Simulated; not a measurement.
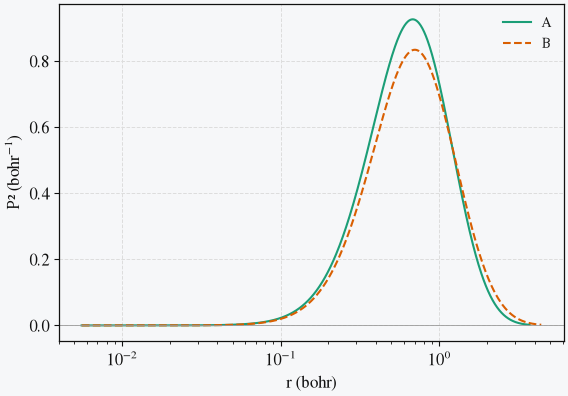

Two charge states of fluorine were computed: F in [He] 2s2 2p5 (high spin); F⁺ in [He] 2s2 2p4 (both spins equally filled). Computed with the in-house radial solver: non-relativistic Kohn-Sham, PBE, spin-polarised, spherical densities, point nucleus.

The plot shows P² of the 2p up orbital in both runs.

Which curve belongs to which run?

A is F⁺ in [He] 2s2 2p4 (both spins equally filled) (⟨r⟩ = 0.983 bohr, eigenvalue −28.3 eV); B is F in [He] 2s2 2p5 (high spin) (⟨r⟩ = 1.09 bohr, eigenvalue −11.9 eV). Fewer electrons screen less, so the orbital shrinks.

Of two timed runs behind this, the shorter took 0.1 s of wall time and the longer 0.11 s, on one thread (processor not recorded).
